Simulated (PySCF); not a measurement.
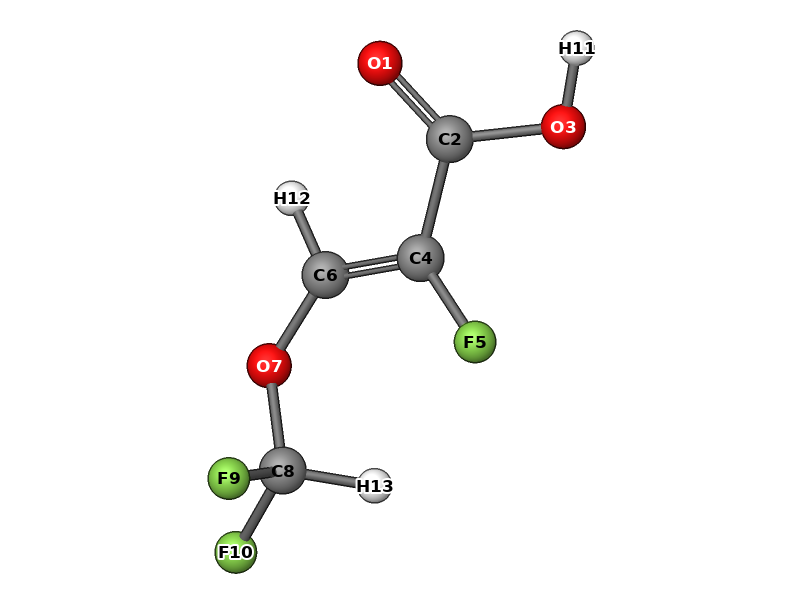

The questions are on isotropic NMR shieldings of the H atoms. Geometry: a frame of a GFN2-xTB molecular-dynamics simulation, not a minimum. Level of theory: GIAO PBE0/pcSseg-1 NMR shielding, non-relativistic, gas phase (PySCF 2.14.0).

List the isotropic NMR shieldings of the H atoms.

| atom | σ (ppm) |
| --- | --- |
| H11 | 25.82 |
| H12 | 24.95 |
| H13 | 24.37 |

Cost: the PBE0/pcSseg-1 NMR shielding run behind this (13 atoms in its input) took 64 s on one thread (processor not recorded).
